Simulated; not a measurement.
**Molecular dynamics, with input and output: GaNH₄Cl₂ (part 1 of 3)**

System: GaNH₄Cl₂.
Method: RKS B3LYP-D4/def2-SVP.

It belongs to a series of runs on one base structure; here: dynamics from the highest image of the converged band. Figures and captions count atoms from 1; the log counts them from 0 in places.

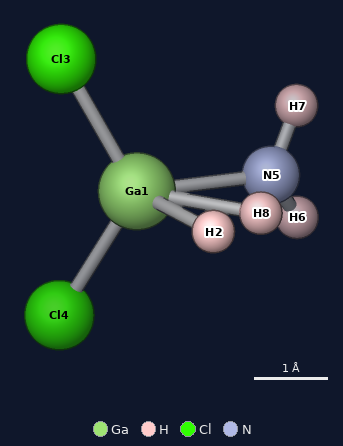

Figure 1. The input geometry (ball-and-stick view, seen at a tilt; atoms are numbered from 1 in the order of the input). Sticks mark near contacts.

## Summary

| quantity | value |
| --- | --- |
| outcome | finished |
| mean temperature over the second half | 1379 K |
| trajectory | 200 steps, 100 fs |
| ensemble | nve |
| temperature in the input | 300.0 K |
| time step | 0.5 fs |
| potential energy (last step) | −78968.1414 eV |
| mean-field energy (last step) | −78967.8347 eV |
| largest force (length of the vector) (last step) | 4.894 eV/Å |
| hardware | 2 threads of Arm Neoverse V2, 24 GiB of memory available, shared host |
| wall time | 8.7 min (CPU time 17 min) |
| peak memory | 0.23 GiB |

So short a trajectory is not equilibrated.

## The input
```yaml
crystal:
  periodic: [false, false, false]
  atoms:
    - { symbol: Ga, position_ang: [0.059212, -0.404898, -0.08311] }
    - { symbol: H, position_ang: [-0.15797, 0.058932, 1.715192] }
    - { symbol: Cl, position_ang: [1.981861, 0.299531, -0.764037] }
    - { symbol: Cl, position_ang: [-1.746081, 0.070081, -1.158201] }
    - { symbol: "N", position_ang: [0.070584, -2.09818, 0.875854] }
    - { symbol: H, position_ang: [-0.688675, -2.766794, 0.734003] }
    - { symbol: H, position_ang: [0.955792, -2.6051, 0.936452] }
    - { symbol: H, position_ang: [-0.105322, -0.931672, 1.713547] }
basis:
  gaussian: { orbitals: def2-SVP }
hamiltonian:
  xc: b3lyp
  dispersion: d4
md:
  timestep: 0.5
  n_steps: 200
  ensemble: nve
  temperature: 300.0
  initial_velocities: maxwell_boltzmann
  seed: 5667
```

Run as:
```bash
dft run input.yaml --threads 2 --pin off --max-ram 3072MiB --backend cpu --events-out ev --progress --plain --runs-dir out
```

## The program's output
```
Engine: dft, aarch64-unknown-linux-gnu
Functional definition: B3LYP
  parameter a0 = 0.2
  parameter ax = 0.72
  parameter ac = 0.81
  exchange = (1 - a0 - ax)*slater_x + ax*b88_x + a0*exact_x
  correlation = (1 - ac)*vwn_rpa_c + ac*lyp_c
1047 factors; integrals over basis functions are off by at most 3.1e-4 eV
mean field evaluation 1: about -78960.3269 eV, gradient 5.9e1 eV
mean field evaluation 2: about -78942.1339 eV, gradient 1.0e2 eV
mean field evaluation 4: about -78966.9209 eV, gradient 6.1e0 eV
mean field evaluation 8: about -78966.9980 eV, gradient 2.9e-1 eV
mean field evaluation 16: about -78966.9982 eV, gradient 8.8e-5 eV
mean field -78966.99821985 eV, -2901.9836588256 hartree, gradient 8.8e-5 eV, S^2 0.000000; 0 other end points of the search recorded, 0 dependent functions left out
the calculation of the forces begins
reference -78966.99846762 eV, -2901.9836679311 hartree; 38, 38 occupied and 64, 64 virtual orbitals, 1047 factors
md step     0: t =     0.00 fs  T =   300.0 K  F+E_penalty+E_count = -78967.32983424 eV  E_kin = 0.232668 eV  conserved = -78967.09716624 eV  (26 SCF iters)
these checks for a lower state are left out or cut short: starts, cluster_reference, orbital_swaps, neighbouring_geometries, increment
1047 factors; integrals over basis functions are off by at most 3.3e-4 eV
mean field -78966.99317372 eV, -2901.9834733837 hartree, gradient 2.6e-5 eV, S^2 0.000000; 0 other end points of the search recorded, 0 dependent functions left out
the calculation of the forces begins
reference -78966.99342142 eV, -2901.9834824867 hartree; 38, 38 occupied and 64, 64 virtual orbitals, 1047 factors
md step     1: t =     0.50 fs  T =   293.0 K  F+E_penalty+E_count = -78967.32425569 eV  E_kin = 0.227210 eV  conserved = -78967.09704595 eV  (30 SCF iters, 3 dispersion substeps)
[... from here on the SCF iterations and repeated set-up lines of each step are left out, up to the last step ...]
md step     2: t =     1.00 fs  T =   274.5 K  F+E_penalty+E_count = -78967.30968275 eV  E_kin = 0.212898 eV  conserved = -78967.09678489 eV  (30 SCF iters, 3 dispersion substeps)
md step     3: t =     1.50 fs  T =   249.6 K  F+E_penalty+E_count = -78967.29010113 eV  E_kin = 0.193613 eV  conserved = -78967.09648789 eV  (30 SCF iters, 3 dispersion substeps)
md step     4: t =     2.00 fs  T =   224.2 K  F+E_penalty+E_count = -78967.27010526 eV  E_kin = 0.173850 eV  conserved = -78967.09625575 eV  (30 SCF iters, 3 dispersion substeps)
md step     5: t =     2.50 fs  T =   202.6 K  F+E_penalty+E_count = -78967.25331695 eV  E_kin = 0.157165 eV  conserved = -78967.09615240 eV  (30 SCF iters, 3 dispersion substeps)
md step     6: t =     3.00 fs  T =   187.2 K  F+E_penalty+E_count = -78967.24137260 eV  E_kin = 0.145184 eV  conserved = -78967.09618841 eV  (30 SCF iters, 3 dispersion substeps)
md step     7: t =     3.50 fs  T =   177.2 K  F+E_penalty+E_count = -78967.23374320 eV  E_kin = 0.137418 eV  conserved = -78967.09632476 eV  (30 SCF iters, 3 dispersion substeps)
md step     8: t =     4.00 fs  T =   170.0 K  F+E_penalty+E_count = -78967.22833738 eV  E_kin = 0.131846 eV  conserved = -78967.09649173 eV  (29 SCF iters, 3 dispersion substeps)
md step     9: t =     4.50 fs  T =   162.5 K  F+E_penalty+E_count = -78967.22261143 eV  E_kin = 0.126003 eV  conserved = -78967.09660869 eV  (30 SCF iters, 3 dispersion substeps)
md step    10: t =     5.00 fs  T =   152.4 K  F+E_penalty+E_count = -78967.21483932 eV  E_kin = 0.118231 eV  conserved = -78967.09660786 eV  (30 SCF iters, 3 dispersion substeps)
md step    11: t =     5.50 fs  T =   140.1 K  F+E_penalty+E_count = -78967.20514850 eV  E_kin = 0.108684 eV  conserved = -78967.09646441 eV  (30 SCF iters, 3 dispersion substeps)
md step    12: t =     6.00 fs  T =   128.5 K  F+E_penalty+E_count = -78967.19585384 eV  E_kin = 0.099628 eV  conserved = -78967.09622564 eV  (30 SCF iters, 3 dispersion substeps)
md step    13: t =     6.50 fs  T =   122.1 K  F+E_penalty+E_count = -78967.19066985 eV  E_kin = 0.094658 eV  conserved = -78967.09601184 eV  (25 SCF iters, 3 dispersion substeps)
md step    14: t =     7.00 fs  T =   124.9 K  F+E_penalty+E_count = -78967.19284546 eV  E_kin = 0.096885 eV  conserved = -78967.09596036 eV  (25 SCF iters, 3 dispersion substeps)
md step    15: t =     7.50 fs  T =   137.9 K  F+E_penalty+E_count = -78967.20310183 eV  E_kin = 0.106970 eV  conserved = -78967.09613203 eV  (25 SCF iters, 3 dispersion substeps)
md step    16: t =     8.00 fs  T =   157.7 K  F+E_penalty+E_count = -78967.21874759 eV  E_kin = 0.122290 eV  conserved = -78967.09645769 eV  (30 SCF iters, 3 dispersion substeps)
md step    17: t =     8.50 fs  T =   177.9 K  F+E_penalty+E_count = -78967.23473591 eV  E_kin = 0.137958 eV  conserved = -78967.09677802 eV  (26 SCF iters, 3 dispersion substeps)
md step    18: t =     9.00 fs  T =   192.3 K  F+E_penalty+E_count = -78967.24606667 eV  E_kin = 0.149121 eV  conserved = -78967.09694594 eV  (30 SCF iters, 3 dispersion substeps)
md step    19: t =     9.50 fs  T =   197.5 K  F+E_penalty+E_count = -78967.25005174 eV  E_kin = 0.153150 eV  conserved = -78967.09690144 eV  (30 SCF iters, 3 dispersion substeps)
md step    20: t =    10.00 fs  T =   194.2 K  F+E_penalty+E_count = -78967.24727904 eV  E_kin = 0.150595 eV  conserved = -78967.09668382 eV  (30 SCF iters, 3 dispersion substeps)
md step    21: t =    10.50 fs  T =   186.5 K  F+E_penalty+E_count = -78967.24105104 eV  E_kin = 0.144658 eV  conserved = -78967.09639347 eV  (30 SCF iters, 3 dispersion substeps)
md step    22: t =    11.00 fs  T =   180.1 K  F+E_penalty+E_count = -78967.23585061 eV  E_kin = 0.139713 eV  conserved = -78967.09613750 eV  (30 SCF iters, 3 dispersion substeps)
md step    23: t =    11.50 fs  T =   180.1 K  F+E_penalty+E_count = -78967.23566728 eV  E_kin = 0.139681 eV  conserved = -78967.09598645 eV  (30 SCF iters, 3 dispersion substeps)
md step    24: t =    12.00 fs  T =   189.5 K  F+E_penalty+E_count = -78967.24288695 eV  E_kin = 0.146936 eV  conserved = -78967.09595123 eV  (30 SCF iters, 3 dispersion substeps)
md step    25: t =    12.50 fs  T =   209.0 K  F+E_penalty+E_count = -78967.25809580 eV  E_kin = 0.162106 eV  conserved = -78967.09599002 eV  (29 SCF iters, 3 dispersion substeps)
md step    26: t =    13.00 fs  T =   238.1 K  F+E_penalty+E_count = -78967.28072109 eV  E_kin = 0.184689 eV  conserved = -78967.09603256 eV  (29 SCF iters, 3 dispersion substeps)
md step    27: t =    13.50 fs  T =   276.1 K  F+E_penalty+E_count = -78967.31015490 eV  E_kin = 0.214150 eV  conserved = -78967.09600516 eV  (29 SCF iters, 3 dispersion substeps)
md step    28: t =    14.00 fs  T =   323.8 K  F+E_penalty+E_count = -78967.34695208 eV  E_kin = 0.251098 eV  conserved = -78967.09585437 eV  (29 SCF iters, 3 dispersion substeps)
md step    29: t =    14.50 fs  T =   384.4 K  F+E_penalty+E_count = -78967.39371014 eV  E_kin = 0.298133 eV  conserved = -78967.09557684 eV  (29 SCF iters, 3 dispersion substeps)
md step    30: t =    15.00 fs  T =   464.0 K  F+E_penalty+E_count = -78967.45514972 eV  E_kin = 0.359885 eV  conserved = -78967.09526499 eV  (29 SCF iters, 3 dispersion substeps)
md step    31: t =    15.50 fs  T =   569.4 K  F+E_penalty+E_count = -78967.53672752 eV  E_kin = 0.441572 eV  conserved = -78967.09515545 eV  (29 SCF iters, 3 dispersion substeps)
md step    32: t =    16.00 fs  T =   703.4 K  F+E_penalty+E_count = -78967.64115044 eV  E_kin = 0.545516 eV  conserved = -78967.09563471 eV  (28 SCF iters, 3 dispersion substeps)
md step    33: t =    16.50 fs  T =   858.4 K  F+E_penalty+E_count = -78967.76287258 eV  E_kin = 0.665740 eV  conserved = -78967.09713270 eV  (28 SCF iters, 3 dispersion substeps)
md step    34: t =    17.00 fs  T =  1009.1 K  F+E_penalty+E_count = -78967.88241016 eV  E_kin = 0.782613 eV  conserved = -78967.09979719 eV  (28 SCF iters, 3 dispersion substeps)
md step    35: t =    17.50 fs  T =  1112.3 K  F+E_penalty+E_count = -78967.96553758 eV  E_kin = 0.862691 eV  conserved = -78967.10284677 eV  (27 SCF iters, 3 dispersion substeps)
md step    36: t =    18.00 fs  T =  1125.1 K  F+E_penalty+E_count = -78967.97653656 eV  E_kin = 0.872597 eV  conserved = -78967.10393963 eV  (28 SCF iters, 3 dispersion substeps)
md step    37: t =    18.50 fs  T =  1047.0 K  F+E_penalty+E_count = -78967.91228323 eV  E_kin = 0.811988 eV  conserved = -78967.10029530 eV  (28 SCF iters, 3 dispersion substeps)
md step    38: t =    19.00 fs  T =   958.4 K  F+E_penalty+E_count = -78967.83661372 eV  E_kin = 0.743274 eV  conserved = -78967.09334019 eV  (28 SCF iters, 3 dispersion substeps)
md step    39: t =    19.50 fs  T =   981.8 K  F+E_penalty+E_count = -78967.85217169 eV  E_kin = 0.761480 eV  conserved = -78967.09069158 eV  (27 SCF iters, 3 dispersion substeps)
md step    40: t =    20.00 fs  T =  1160.1 K  F+E_penalty+E_count = -78967.99582022 eV  E_kin = 0.899722 eV  conserved = -78967.09609832 eV  (28 SCF iters, 3 dispersion substeps)
md step    41: t =    20.50 fs  T =  1402.1 K  F+E_penalty+E_count = -78968.19050904 eV  E_kin = 1.087397 eV  conserved = -78967.10311203 eV  (28 SCF iters, 3 dispersion substeps)
md step    42: t =    21.00 fs  T =  1578.8 K  F+E_penalty+E_count = -78968.33009037 eV  E_kin = 1.224446 eV  conserved = -78967.10564431 eV  (27 SCF iters, 3 dispersion substeps)
md step    43: t =    21.50 fs  T =  1628.6 K  F+E_penalty+E_count = -78968.36719903 eV  E_kin = 1.263094 eV  conserved = -78967.10410495 eV  (27 SCF iters, 3 dispersion substeps)
md step    44: t =    22.00 fs  T =  1565.8 K  F+E_penalty+E_count = -78968.31561330 eV  E_kin = 1.214394 eV  conserved = -78967.10121932 eV  (28 SCF iters, 3 dispersion substeps)
md step    45: t =    22.50 fs  T =  1437.9 K  F+E_penalty+E_count = -78968.21381012 eV  E_kin = 1.115182 eV  conserved = -78967.09862849 eV  (29 SCF iters, 3 dispersion substeps)
md step    46: t =    23.00 fs  T =  1292.9 K  F+E_penalty+E_count = -78968.09945606 eV  E_kin = 1.002713 eV  conserved = -78967.09674319 eV  (28 SCF iters, 3 dispersion substeps)
md step    47: t =    23.50 fs  T =  1168.0 K  F+E_penalty+E_count = -78968.00129197 eV  E_kin = 0.905822 eV  conserved = -78967.09547043 eV  (29 SCF iters, 3 dispersion substeps)
md step    48: t =    24.00 fs  T =  1089.0 K  F+E_penalty+E_count = -78967.93926987 eV  E_kin = 0.844610 eV  conserved = -78967.09465992 eV  (29 SCF iters, 3 dispersion substeps)
md step    49: t =    24.50 fs  T =  1072.7 K  F+E_penalty+E_count = -78967.92619725 eV  E_kin = 0.831942 eV  conserved = -78967.09425529 eV  (29 SCF iters, 3 dispersion substeps)
md step    50: t =    25.00 fs  T =  1127.0 K  F+E_penalty+E_count = -78967.96833024 eV  E_kin = 0.874020 eV  conserved = -78967.09431028 eV  (29 SCF iters, 3 dispersion substeps)
md step    51: t =    25.50 fs  T =  1250.1 K  F+E_penalty+E_count = -78968.06448635 eV  E_kin = 0.969525 eV  conserved = -78967.09496150 eV  (28 SCF iters, 3 dispersion substeps)
md step    52: t =    26.00 fs  T =  1428.2 K  F+E_penalty+E_count = -78968.20405080 eV  E_kin = 1.107663 eV  conserved = -78967.09638796 eV  (26 SCF iters, 3 dispersion substeps)
md step    53: t =    26.50 fs  T =  1632.2 K  F+E_penalty+E_count = -78968.36459111 eV  E_kin = 1.265841 eV  conserved = -78967.09875060 eV  (26 SCF iters, 3 dispersion substeps)
md step    54: t =    27.00 fs  T =  1815.7 K  F+E_penalty+E_count = -78968.51023596 eV  E_kin = 1.408214 eV  conserved = -78967.10202185 eV  (26 SCF iters, 3 dispersion substeps)
md step    55: t =    27.50 fs  T =  1919.0 K  F+E_penalty+E_count = -78968.59378029 eV  E_kin = 1.488280 eV  conserved = -78967.10550024 eV  (26 SCF iters, 3 dispersion substeps)
md step    56: t =    28.00 fs  T =  1886.0 K  F+E_penalty+E_count = -78968.56978612 eV  E_kin = 1.462738 eV  conserved = -78967.10704784 eV  (28 SCF iters, 3 dispersion substeps)
md step    57: t =    28.50 fs  T =  1707.8 K  F+E_penalty+E_count = -78968.42796282 eV  E_kin = 1.324522 eV  conserved = -78967.10344037 eV  (28 SCF iters, 3 dispersion substeps)
md step    58: t =    29.00 fs  T =  1471.7 K  F+E_penalty+E_count = -78968.23604139 eV  E_kin = 1.141364 eV  conserved = -78967.09467783 eV  (25 SCF iters, 3 dispersion substeps)
md step    59: t =    29.50 fs  T =  1341.1 K  F+E_penalty+E_count = -78968.12879654 eV  E_kin = 1.040071 eV  conserved = -78967.08872528 eV  (26 SCF iters, 3 dispersion substeps)
md step    60: t =    30.00 fs  T =  1417.5 K  F+E_penalty+E_count = -78968.19227857 eV  E_kin = 1.099379 eV  conserved = -78967.09289935 eV  (26 SCF iters, 3 dispersion substeps)
md step    61: t =    30.50 fs  T =  1631.1 K  F+E_penalty+E_count = -78968.36677388 eV  E_kin = 1.265048 eV  conserved = -78967.10172634 eV  (26 SCF iters, 3 dispersion substeps)
md step    62: t =    31.00 fs  T =  1821.0 K  F+E_penalty+E_count = -78968.51865981 eV  E_kin = 1.412313 eV  conserved = -78967.10634714 eV  (29 SCF iters, 3 dispersion substeps)
md step    63: t =    31.50 fs  T =  1883.1 K  F+E_penalty+E_count = -78968.56602460 eV  E_kin = 1.460457 eV  conserved = -78967.10556768 eV  (28 SCF iters, 3 dispersion substeps)
md step    64: t =    32.00 fs  T =  1810.8 K  F+E_penalty+E_count = -78968.50682382 eV  E_kin = 1.404391 eV  conserved = -78967.10243271 eV  (28 SCF iters, 3 dispersion substeps)
md step    65: t =    32.50 fs  T =  1651.7 K  F+E_penalty+E_count = -78968.38027337 eV  E_kin = 1.281025 eV  conserved = -78967.09924855 eV  (29 SCF iters, 3 dispersion substeps)
md step    66: t =    33.00 fs  T =  1463.3 K  F+E_penalty+E_count = -78968.23164276 eV  E_kin = 1.134842 eV  conserved = -78967.09680095 eV  (30 SCF iters, 3 dispersion substeps)
md step    67: t =    33.50 fs  T =  1292.9 K  F+E_penalty+E_count = -78968.09784233 eV  E_kin = 1.002708 eV  conserved = -78967.09513416 eV  (29 SCF iters, 3 dispersion substeps)
md step    68: t =    34.00 fs  T =  1174.3 K  F+E_penalty+E_count = -78968.00488583 eV  E_kin = 0.910752 eV  conserved = -78967.09413334 eV  (29 SCF iters, 3 dispersion substeps)
md step    69: t =    34.50 fs  T =  1128.1 K  F+E_penalty+E_count = -78967.96867295 eV  E_kin = 0.874942 eV  conserved = -78967.09373082 eV  (29 SCF iters, 3 dispersion substeps)
md step    70: t =    35.00 fs  T =  1162.6 K  F+E_penalty+E_count = -78967.99561625 eV  E_kin = 0.901683 eV  conserved = -78967.09393333 eV  (30 SCF iters, 3 dispersion substeps)
md step    71: t =    35.50 fs  T =  1273.4 K  F+E_penalty+E_count = -78968.08241772 eV  E_kin = 0.987603 eV  conserved = -78967.09481499 eV  (28 SCF iters, 3 dispersion substeps)
md step    72: t =    36.00 fs  T =  1442.2 K  F+E_penalty+E_count = -78968.21502151 eV  E_kin = 1.118503 eV  conserved = -78967.09651876 eV  (30 SCF iters, 3 dispersion substeps)
md step    73: t =    36.50 fs  T =  1634.5 K  F+E_penalty+E_count = -78968.36687357 eV  E_kin = 1.267668 eV  conserved = -78967.09920602 eV  (29 SCF iters, 3 dispersion substeps)
md step    74: t =    37.00 fs  T =  1798.5 K  F+E_penalty+E_count = -78968.49759294 eV  E_kin = 1.394810 eV  conserved = -78967.10278272 eV  (27 SCF iters, 3 dispersion substeps)
md step    75: t =    37.50 fs  T =  1870.1 K  F+E_penalty+E_count = -78968.55657417 eV  E_kin = 1.450371 eV  conserved = -78967.10620358 eV  (29 SCF iters, 3 dispersion substeps)
md step    76: t =    38.00 fs  T =  1798.6 K  F+E_penalty+E_count = -78968.50160484 eV  E_kin = 1.394931 eV  conserved = -78967.10667391 eV  (28 SCF iters, 3 dispersion substeps)
md step    77: t =    38.50 fs  T =  1598.3 K  F+E_penalty+E_count = -78968.34066550 eV  E_kin = 1.239600 eV  conserved = -78967.10106505 eV  (28 SCF iters, 3 dispersion substeps)
md step    78: t =    39.00 fs  T =  1390.0 K  F+E_penalty+E_count = -78968.16992475 eV  E_kin = 1.078055 eV  conserved = -78967.09187016 eV  (28 SCF iters, 3 dispersion substeps)
md step    79: t =    39.50 fs  T =  1338.3 K  F+E_penalty+E_count = -78968.12697300 eV  E_kin = 1.037916 eV  conserved = -78967.08905698 eV  (28 SCF iters, 3 dispersion substeps)
md step    80: t =    40.00 fs  T =  1490.7 K  F+E_penalty+E_count = -78968.25229417 eV  E_kin = 1.156139 eV  conserved = -78967.09615468 eV  (28 SCF iters, 3 dispersion substeps)
md step    81: t =    40.50 fs  T =  1726.0 K  F+E_penalty+E_count = -78968.44280518 eV  E_kin = 1.338611 eV  conserved = -78967.10419384 eV  (29 SCF iters, 3 dispersion substeps)
md step    82: t =    41.00 fs  T =  1889.0 K  F+E_penalty+E_count = -78968.57156995 eV  E_kin = 1.465069 eV  conserved = -78967.10650104 eV  (29 SCF iters, 3 dispersion substeps)
md step    83: t =    41.50 fs  T =  1914.1 K  F+E_penalty+E_count = -78968.58886128 eV  E_kin = 1.484511 eV  conserved = -78967.10435038 eV  (28 SCF iters, 3 dispersion substeps)
md step    84: t =    42.00 fs  T =  1823.1 K  F+E_penalty+E_count = -78968.51487107 eV  E_kin = 1.413919 eV  conserved = -78967.10095173 eV  (28 SCF iters, 3 dispersion substeps)
```
